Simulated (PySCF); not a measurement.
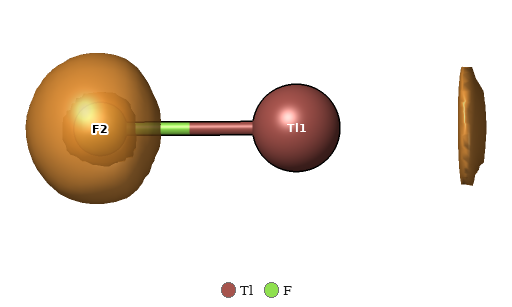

TlF (Tl(F)). Isosurface of the ELF at 0.75 (orange), seen from one side. Core shells and regions of very low density are left out.

Core potentials replace the inner electrons of Tl.

Computed with RKS B3LYP, Tl def2-SVP with ECP60, F def2-SVP; non-relativistic Hamiltonian with scalar-relativistic core potentials where named; density fitting (PySCF 2.14.0).

### Where are the electrons localised?

At this value the surface marks out one lobe on Tl, pointing away from the bonds (lone pairs) and one region wrapped around F (its valence shell).

Values along some short contacts:
Tl–F (2.10 Å): the ELF peaks at about 0.85 in the valence shell of F, 0.6 Å from its nucleus, and drops to about 0.10 between the two atoms.

Time and hardware: the PySCF run behind this (2 atoms in its input) needed 1.5 s of wall time on 2 threads of Arm Neoverse N1. The host was shared with other jobs, which can slow a run.
